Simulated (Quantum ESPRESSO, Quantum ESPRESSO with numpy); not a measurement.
# Carriers in CeO2 (invented, started as CdI2), part 7 of 7

Aim: where do the bands of CeO2 (invented, started as CdI2) have their extrema, how heavy are electrons and holes, and what Seebeck coefficient follows?

Quantum ESPRESSO 7.5; DFT PBE, scalar-relativistic, plane waves, SSSP efficiency pseudopotentials.

So far. Step 6 (Bands along a path): The path shows an indirect gap of 2.30 eV (valence top between H and A, conduction bottom at A). The least direct gap is 2.45 eV. Step 9 (Curvature at the band edges): The refined gap is 2.297 eV, within a few meV of the value on the ground-state mesh. Spin–orbit coupling is left out, and with these heavy atoms it can move the edges and change the masses.

## Step 10: Boltzmann transport at constant relaxation time

The bands are interpolated by star functions and summed on a fine mesh. With rigid bands and one relaxation time τ, the Seebeck coefficient is free of τ and the conductivities scale with it.

This step: DFT PBE, scalar-relativistic, plane waves, SSSP efficiency pseudopotentials (Quantum ESPRESSO with numpy post-processing).

This step gave:

* hole density-of-states mass at 300 K: 20.3 m_e, all valleys
* electron density-of-states mass at 300 K: 13.8 m_e, all valleys; rough where light
* gap used: 2.297 eV

Rigid bands, constant relaxation time; rows that the mesh does not resolve are left out; y agrees with x. Transport, by row, the first 40 of 48 rows:

```
T (K)  doping (cm^-3, + holes)  mu - E_VBM (eV)  S x (uV/K)  S z (uV/K)  sigma/tau x (1/(Ω m s))  sigma/tau z (1/(Ω m s))  kappa_e/tau x (W/(m K s))  kappa_e/tau z (W/(m K s))  S² sigma/tau x (W/(m K² s))  S² sigma/tau z (W/(m K² s))  R_H, B along z (cm³/C)  Lorenz number (1e-8 V²/K²)  conductivity mass (m_e)  minority/majority carriers  mean S with tau ~ 1/DOS (uV/K)
  300                 -1.00e21            2.297      -223.2      -147.9                  2.22e18                  3.44e17                    9.77e12                    7.73e11                      1.11e11                       7.53e9                 -0.0067                        1.42                     17.7                    5.90e-39                            -176
  300                 -3.00e20            2.262      -324.1        -251                  6.87e17                  1.22e17                    2.94e12                    2.46e11                      7.22e10                       7.67e9                 -0.0222                        1.36                     16.9                    7.80e-38                          -274.4
  300                 -1.00e20            2.232      -417.9      -345.6                  2.31e17                  4.26e16                    9.80e11                    8.32e10                      4.04e10                       5.09e9                 -0.0664                        1.35                     16.7                    7.30e-37                          -367.3
  300                 -3.00e19              2.2      -521.4      -449.3                  6.96e16                  1.30e16                    2.94e11                    2.51e10                      1.89e10                       2.62e9                  -0.221                        1.34                     16.7                    8.30e-36                          -470.4
  300                 -1.00e19            2.172        -616        -544                  2.32e16                  4.35e15                    9.80e10                     8.38e9                       8.81e9                       1.29e9                  -0.663                        1.34                     16.6                    7.50e-35                          -564.9
  300                 -3.00e18            2.141      -719.7      -647.7                  6.96e15                  1.31e15                    2.94e10                     2.52e9                       3.61e9                       5.49e8                   -2.21                        1.34                     16.6                    8.30e-34                          -668.6
  300                 -1.00e18            2.112      -814.3      -742.4                  2.32e15                  4.36e14                     9.80e9                     8.39e8                       1.54e9                       2.40e8                   -6.63                        1.34                     16.6                    7.50e-33                          -763.2
  300                 -1.00e17            2.053       -1013      -940.8                  2.32e14                  4.36e13                     9.80e8                   83900000                       2.38e8                     38600000                   -66.3                        1.34                     16.6                    7.50e-31                          -961.7
  300                  1.00e17           0.2595        1058        1022                  1.06e15                  1.84e14                     4.23e9                     4.81e8                       1.19e9                       1.92e8                    15.4                        1.29                     3.66                    7.50e-31                            1032
  300                  1.00e18              0.2       859.9       823.4                  1.06e16                  1.84e15                    4.23e10                     4.81e9                       7.86e9                       1.25e9                    1.54                        1.29                     3.66                    7.50e-33                             834
  300                  3.00e18           0.1716       765.3       728.8                  3.19e16                  5.53e15                    1.27e11                    1.44e10                      1.87e10                       2.94e9                   0.515                        1.29                     3.66                    8.40e-34                           739.3
  300                  1.00e19           0.1404       661.5         625                  1.06e17                  1.84e16                    4.23e11                    4.81e10                      4.65e10                       7.19e9                   0.154                        1.29                     3.66                    7.50e-35                           635.6
  300                  3.00e19            0.112       566.9       530.3                  3.19e17                  5.52e16                    1.27e12                    1.44e11                      1.02e11                      1.55e10                  0.0514                        1.29                     3.66                    8.30e-36                           541.1
  300                  1.00e20           0.0805       463.2       426.5                  1.06e18                  1.83e17                    4.23e12                    4.80e11                      2.28e11                      3.33e10                  0.0154                        1.29                     3.66                    7.40e-37                           437.7
  300                  3.00e20           0.0513       368.7       331.7                  3.18e18                  5.44e17                    1.27e13                    1.44e12                      4.32e11                      5.98e10                 0.00511                         1.3                     3.67                    8.00e-38                           344.1
  300                  1.00e21           0.0173       265.7       227.4                  1.05e19                  1.74e18                    4.26e13                    4.75e12                      7.42e11                      9.01e10                  0.0015                        1.32                     3.71                    6.40e-39                           243.8
  600                 -1.00e21            2.218      -327.3      -234.3                  1.34e18                  1.23e17                    1.40e13                    4.64e11                      1.44e11                       6.74e9                -0.00891                        1.69                     30.1                    1.40e-18                          -261.8
  600                 -3.00e20            2.154      -428.7      -337.2                  4.13e17                  3.98e16                    4.22e12                    1.42e11                      7.59e10                       4.53e9                 -0.0294                        1.65                     29.3                    1.60e-17                            -364
  600                 -1.00e20            2.096      -522.8      -431.7                  1.39e17                  1.36e16                    1.41e12                    4.74e10                      3.79e10                       2.53e9                 -0.0881                        1.64                     29.1                    1.40e-16                          -458.2
  600                 -3.00e19            2.034      -626.3      -535.4                  4.17e16                  4.11e15                    4.23e11                    1.43e10                      1.64e10                       1.18e9                  -0.293                        1.64                       29                    1.60e-15                          -561.8
  600                 -1.00e19            1.977      -720.9        -630                  1.39e16                  1.37e15                    1.41e11                     4.76e9                       7.23e9                       5.45e8                   -0.88                        1.64                       29                    1.40e-14                          -656.5
  600                 -3.00e18            1.915      -824.6      -733.8                  4.18e15                  4.12e14                    4.23e10                     1.43e9                       2.84e9                       2.22e8                   -2.93                        1.64                     28.9                    1.60e-13                          -760.2
  600                 -1.00e18            1.858      -919.3      -828.5                  1.39e15                  1.38e14                    1.41e10                     4.76e8                       1.18e9                     94300000                    -8.8                        1.64                     28.9                    1.40e-12                          -854.9
  600                 -1.00e17            1.739       -1118       -1027                  1.39e14                  1.38e13                     1.41e9                   47600000                       1.74e8                     14500000                     -88                        1.64                     28.9                    1.40e-10                               -
  600                  1.00e17           0.5667        1106        1071                  8.85e14                  1.13e14                     5.33e9                     6.23e8                       1.08e9                       1.29e8                      13                       0.998                     4.49                    1.40e-10                               -
  600                  1.00e18           0.4476       907.8       872.5                  8.85e15                  1.13e15                    5.33e10                     6.23e9                       7.29e9                       8.57e8                     1.3                       0.998                     4.49                    1.40e-12                           896.6
  600                  3.00e18           0.3908       813.1       777.8                  2.66e16                  3.38e15                    1.60e11                    1.87e10                      1.76e10                       2.04e9                   0.434                       0.998                     4.49                    1.60e-13                           801.9
  600                  1.00e19           0.3285       709.4         674                  8.85e16                  1.13e16                    5.33e11                    6.23e10                      4.45e10                       5.12e9                    0.13                       0.998                     4.49                    1.40e-14                           698.2
  600                  3.00e19           0.2717       614.7       579.4                  2.65e17                  3.38e16                    1.60e12                    1.87e11                      1.00e11                      1.13e10                  0.0433                       0.999                     4.49                    1.60e-15                           603.5
  600                  1.00e20           0.2092       510.9       475.6                  8.84e17                  1.12e17                    5.33e12                    6.24e11                      2.31e11                      2.54e10                   0.013                           1                      4.5                    1.40e-16                           499.8
  600                  3.00e20           0.1516       416.1       380.8                  2.64e18                  3.34e17                    1.60e13                    1.88e12                      4.58e11                      4.84e10                 0.00431                        1.01                     4.51                    1.60e-17                           405.2
  600                  1.00e21           0.0869         312       276.7                  8.72e18                  1.08e18                    5.36e13                    6.32e12                      8.49e11                      8.25e10                 0.00127                        1.02                     4.56                    1.30e-18                           301.7
  900                 -1.00e21            2.113        -401      -296.7                  9.91e17                  5.91e16                    1.57e13                    3.90e11                      1.59e11                       5.20e9                 -0.0104                        1.73                     41.4                    1.40e-11                          -345.4
  900                 -3.00e20            2.018      -503.4      -399.7                  3.01e17                  1.85e16                    4.73e12                    1.18e11                      7.62e10                       2.96e9                 -0.0345                        1.72                     40.9                    1.60e-10                          -447.2
  900                 -1.00e20            1.933      -597.7      -494.1                  1.01e17                  6.24e15                    1.58e12                    3.93e10                      3.59e10                       1.52e9                  -0.104                        1.71                     40.8                     1.40e-9                          -541.4
  900                 -3.00e19            1.839      -701.3      -597.8                  3.02e16                  1.88e15                    4.74e11                    1.18e10                      1.49e10                       6.72e8                  -0.345                        1.71                     40.7                     1.60e-8                          -644.9
  900                 -1.00e19            1.754      -795.9      -692.5                  1.01e16                  6.28e14                    1.58e11                     3.94e9                       6.38e9                       3.01e8                   -1.03                        1.71                     40.7                     1.40e-7                          -739.5
  900                 -3.00e18            1.661      -899.6      -796.1                  3.02e15                  1.88e14                    4.77e10                     1.21e9                       2.45e9                       1.19e8                   -3.45                        1.72                     40.7                     1.60e-6                          -843.2
  900                 -1.00e18            1.575        -994      -890.3                  1.01e15                  6.28e13                    1.66e10                     4.75e8                       9.96e8                     49800000                   -10.3                         1.8                     40.7                     1.40e-5                          -937.6
  900                 -1.00e17            1.397       -1163       -1038                  1.02e14                  6.41e12                     9.43e9                     8.36e8                       1.38e8                      6910000                    -100                        10.4                     40.2                      0.0014                               -
```

Mean of the diagonal. The Seebeck coefficient by p-type doping:

```
p-type doping (cm^-3)  300 K (μV/K)  600 K (μV/K)  900 K (μV/K)
               1.0e17          1046          1094          1127
               1.0e18           848           896           929
               3.0e18           753           801           834
               1.0e19           649           698           730
               3.0e19           555           603           636
               1.0e20           451           499           532
               3.0e20           356           404           437
               1.0e21           253           300           334
```

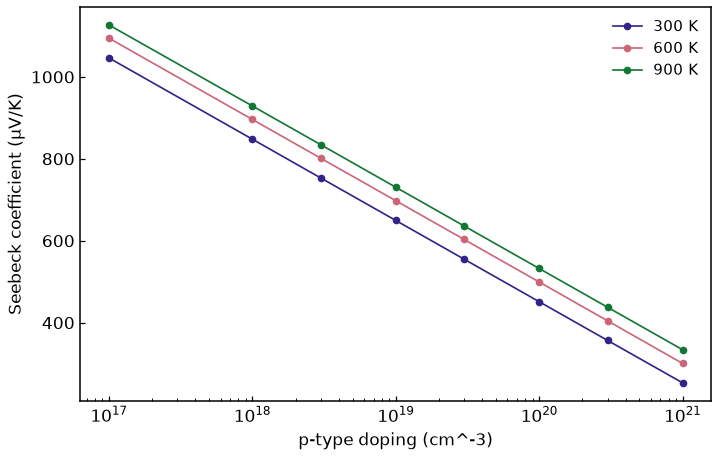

Seebeck coefficient, plotted against p-type doping.

The density of states has structure finer than the step of the table below, so its rows give means over 0.25 eV, whole bins alone (the curve runs from -1.5 to 3.78 eV). Peaks (eV: height): -0.300: 12.0, 2.460: 39.4, 2.500: 44.2, 2.540: 34.0, 2.740: 24.5, 3.220: 10.9, 3.400: 38.3.

Table of density of states by energy, zero at the valence-band maximum; means over each step:

```
energy (eV)  density of states (states/eV/cell)
      -1.25                                2.06
      -1.00                                2.40
      -0.75                                5.14
      -0.50                                7.41
      -0.25                                9.58
       0.00                                3.94
       0.25                                   0
       0.50                                   0
       0.75                                   0
       1.00                                   0
       1.25                                   0
       1.50                                   0
       1.75                                   0
       2.00                                   0
       2.25                                1.26
       2.50                                24.2
       2.75                                12.1
       3.00                                4.65
       3.25                                6.22
       3.50                                7.51
```

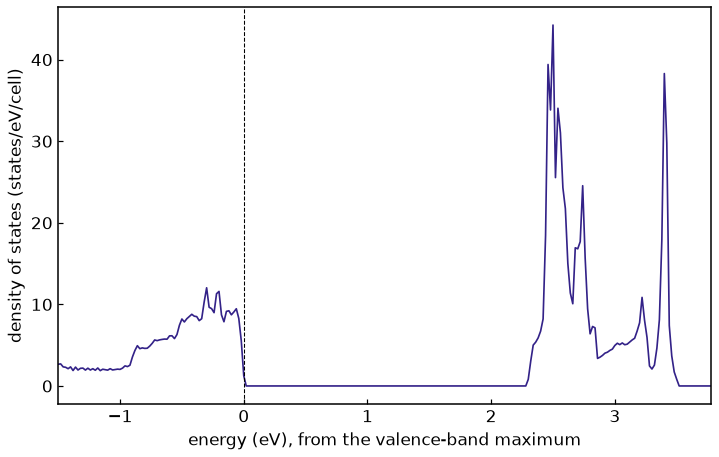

Density of states against energy.

Settings: bands on 18×18×10 points, 1869 star functions (5 a point), sums on 96×96×55; no shift of the gap.

The thermal density-of-states mass of electrons, 14 mₑ, differs from 12 mₑ from the curvature and the valley count: higher valleys or non-parabolic bands add states within kT.

## Step 11: Outcome

```yaml
gap: 2.297 eV, indirect
valence_band_maximum: k = (0.22, 0.22, -0.5)
conduction_band_minimum: A
electron_masses_m: 9.48, 9.51, 18.1
hole_masses_m: 1.33, 9.74, 22.5
hole_valleys: 6
seebeck_coefficient_at_300_k_n_type_1e19_cm_minus3_x_y_z: -616, -616, -544 µV/K
seebeck_coefficient_at_300_k_p_type_1e19_cm_minus3_x_y_z: 662, 662, 625 µV/K
```

What this shows: CeO2 (invented, started as CdI2) has an indirect gap of 2.30 eV at this level, from k = (0.22, 0.22, -0.5) to A, with conductivity masses of 11 mₑ (from the curvature) for electrons and 3.3 mₑ for holes. The thermal electron mass at 300 K is 17 mₑ, far from the curvature value, so the band is not a simple parabola over kT or further valleys take part. The conduction valley is anisotropic: its heaviest mass is 1.9 times its lightest. A second conduction valley lies only 0.138 eV higher and fills at high doping or temperature. At 1e20 cm⁻³ and 300 K the power factor over τ is larger for holes, by a factor of 5.7; equal relaxation times are assumed, which favours heavy bands. Between 1e17 and 1e18 cm⁻³ the Seebeck coefficient of holes falls by 199 µV/K, the (k/e) ln 10 = 198 µV/K a decade of a non-degenerate gas. At 300 K and 1e18 cm⁻³ the holes give a Lorenz number of 1.29e-8 V²/K², against 1.86e-8 for one parabolic band: bands that are flat along one direction or narrow against kT pull it down (1.49e-8 in two dimensions). At 300 K and 1e18 cm⁻³ the electrons give a Lorenz number of 1.34e-8 V²/K², against 1.86e-8 for one parabolic band: bands that are flat along one direction or narrow against kT pull it down (1.49e-8 in two dimensions). Semilocal functionals usually give gaps that are too small, and light masses that are too light along with them. Spin–orbit coupling is left out, which can shift and split bands of the heavier elements. The run has no spin, although the cell holds d or f elements that can carry moments. The structure was built on a prototype and is not known to exist; its stability against other structures was not tested. A valley off the symmetry points is so flat that its masses mean little at room temperature.

Measured cost of this study's runs, whether or not they are used above (Quantum ESPRESSO's pw.x, PBE, CeO2, 3 atoms, cutoff 60 Ry), all on 4 MPI ranks of Arm Neoverse V2, shared host:

| run | k-mesh | dense mesh | runs | wall time |
| --- | --- | --- | --- | --- |
| SCF | 6×6×4 | – | 1 | 29 s |
| cell relaxation | 9×9×4 | – | 1 | 13 min |
| SCF | 9×9×4 | – | 1 | 77 s |
| states at fixed density | 18×18×10 | 18×18×10 | 1 | 68 s |
| bands at fixed density | – | – | 4 | 5.5 to 32 s each |

Each time is that of one step. Some steps read the files of earlier runs, which need not all be listed here.

[Launcher and loader lines and one remark on files are left out of these logs.]

[Logs are printed without paths, hosts, clocks, repeated set-up lines and the standing remarks that a program may print on its own settings, such as how far it seeks lower states.]

[Hosts, paths, dates, database ids (printed as entryN), source tags and the programs' standing remarks are cut or masked in the printed files.]
